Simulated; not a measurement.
**C4H8AlFO (SMILES CC/C=C\[O][AlH][F]): density, localisation and related maps**

```json
{"atom": "C", "x (Å)": "0.8847", "y (Å)": "-2.6394", "z (Å)": "2.0917"}
{"atom": "C", "x (Å)": "1.5339", "y (Å)": "-1.3214", "z (Å)": "1.6656"}
{"atom": "C", "x (Å)": "1.7811", "y (Å)": "-1.2242", "z (Å)": "0.1815"}
{"atom": "C", "x (Å)": "2.3284", "y (Å)": "-0.1675", "z (Å)": "-0.4370"}
{"atom": "Al", "x (Å)": "3.0412", "y (Å)": "2.0554", "z (Å)": "1.4214"}
{"atom": "F", "x (Å)": "3.7665", "y (Å)": "3.4799", "z (Å)": "0.9696"}
{"atom": "O", "x (Å)": "2.7366", "y (Å)": "0.9578", "z (Å)": "0.1783"}
{"atom": "H", "x (Å)": "0.7206", "y (Å)": "-2.6748", "z (Å)": "3.1799"}
{"atom": "H", "x (Å)": "-0.0924", "y (Å)": "-2.7785", "z (Å)": "1.6004"}
{"atom": "H", "x (Å)": "1.5168", "y (Å)": "-3.5006", "z (Å)": "1.8196"}
{"atom": "H", "x (Å)": "0.8991", "y (Å)": "-0.4758", "z (Å)": "1.9951"}
{"atom": "H", "x (Å)": "2.4876", "y (Å)": "-1.1880", "z (Å)": "2.2132"}
{"atom": "H", "x (Å)": "1.4989", "y (Å)": "-2.0716", "z (Å)": "-0.4513"}
{"atom": "H", "x (Å)": "2.4837", "y (Å)": "-0.1558", "z (Å)": "-1.5226"}
{"atom": "H", "x (Å)": "2.6950", "y (Å)": "1.8306", "z (Å)": "2.9276"}
```

Geometry: B3LYP/def2-SVP.

Theory: isolated molecule in a Gaussian basis; Kohn-Sham density functional theory, functional PBE0.

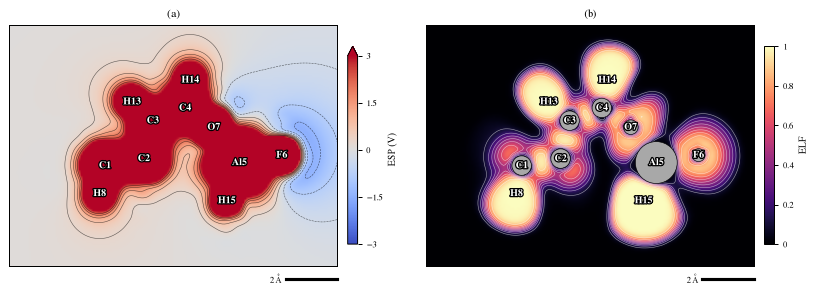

Figure 1. (a) molecular electrostatic potential; (b) ELF on the plane of atoms C4, C3 and H13. Grey discs cover the atomic cores in the ELF map.

### What does the map show?

- The plane passes through C, Al, F, O and H nuclei.
- C–C (1.34 Å): the ELF peaks at about 0.95 between the atoms; a multiple bond.
- C–O (1.35 Å): the ELF peaks at about 0.90 between the atoms: a polar covalent bond.
- Al–F (1.66 Å): the ELF peaks at about 0.85 in the valence shell of F, 0.6 Å from its nucleus, and is about 0.25 at the midpoint.
- Al–O (1.69 Å): the ELF peaks at about 0.85 in the valence shell of O, 0.6 Å from its nucleus, and is about 0.30 at the midpoint.
- C–H (1.09 Å): the ELF climbs to about 1 towards the hydrogen, as it does in any bond to H; a covalent bond by its length.
- The ELF also peaks beside F6 and O7, away from the bonds: lone-pair regions.
- In this plane, outside the dense part of the molecule, the potential is most negative (−1.5 V) near F6.

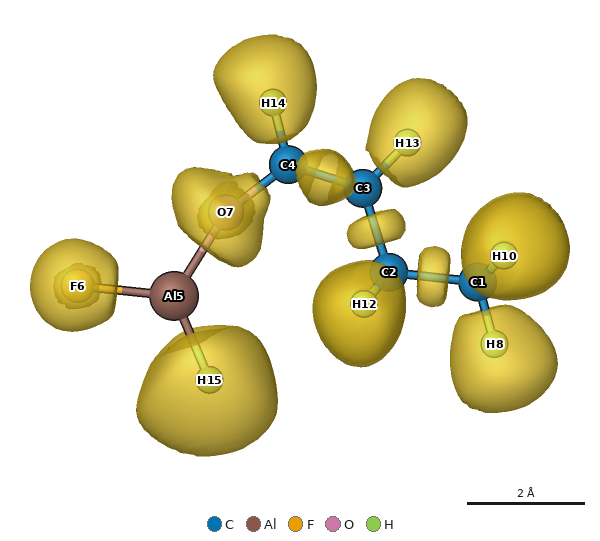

Figure 2. Isosurface of the electron localisation function at 0.75 (yellow), seen across its widest extent. Only the valence region is drawn (cores and ρ < 0.01 e/Å³ removed).

### Identify the bonds, lone pairs and shells in this picture.

At this value the surface marks out three regions between bonded C–C atoms (shared pairs), eight regions around hydrogen nuclei, one region on O in which the atom's valence shell and bonds are merged and one region wrapped around F (its valence shell).

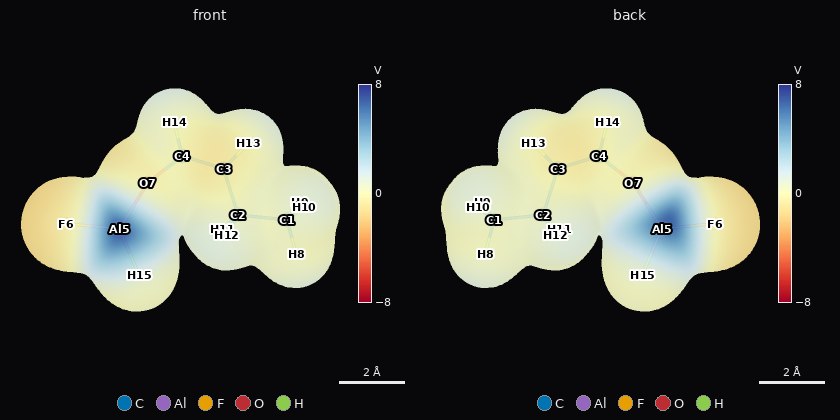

Figure 3. The molecular electrostatic potential painted on the density surface at 0.004 e/bohr³, seen from the front and from behind; the colour scale runs from red (negative) to blue (positive).

### Which sites attract a positive test charge, and which a negative one?

A positive charge is drawn to the negative regions and a negative charge to the positive ones. The most negative region (about −1.5 V) lies over F6, the most positive (about +6.2 V) over Al5.

### What dipole moment does the calculation give?

Its dipole moment is 1.94 D.

Cost: the run behind this (15 atoms in its input) took 5.7 s on 4 threads of Arm Neoverse V1. Launch command: `dft run input.yaml --threads 4 --pin off --max-ram 7830MiB --events-out events.jsonl --progress --plain --runs-dir runs`. The host was shared with other jobs. The program was a development build.
